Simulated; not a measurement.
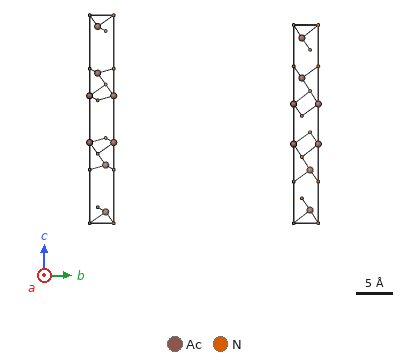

Two geometries of solid Ac2N3 (built on the Bi2Te3 type) (coarse preliminary run), drawn at one scale. One is the start of a relaxation, the other its converged end. The picture is a ball-and-stick view of the conventional cell (3 times the calculation's cell), seen along the a axis. Lengths and directions refer to the drawn axes.

Computed with DFT PBEsol, scalar-relativistic, plane waves, PAW. Set-up: plane-wave cutoff 600 eV; k-point mesh 6 × 6 × 6; occupations gaussian; smearing width 0.05 eV; no spin polarisation; cell relaxed at fixed volume; force threshold 0.04 eV/Å; at most 40 steps.

Q: Which of the two is the end point?

A: The left one is the relaxed one. The largest moves relative to the cell, 1.45 Å, are those of N atoms. Largest moves by element: N 1.45 Å, Ac 0.34 Å. The drawn cell changes at constant volume: a = b 4.036 → 3.940 Å (−2.4 %), c 28.106 → 29.500 Å (+5.0 %). Some distances before and after: Ac–N 2.871 → 2.366 Å, Ac–N 2.973 → 2.781 Å. Among the angles between lasting bonds that change: N–Ac–N 89.3° → 112.7°, Ac–N–Ac 89.3° → 112.7°, N–Ac–N 177.4° → 160.8°. The space group stays R-3m (No. 166). After 9 accepted moves (10 points after the start) the energy has fallen by 808 meV per atom. The largest force component goes from 2.4 to 0.014 eV/Å. The pressure goes from −15.21 to −0.02 GPa. At 1 point the geometry stayed and the basis and grid were re-selected for the new cell (energy shift of less than 0.05 meV per atom at most each time). The run took 60 s on 4 threads of Arm Neoverse V1, on a shared host, peak memory 0.87 GiB.
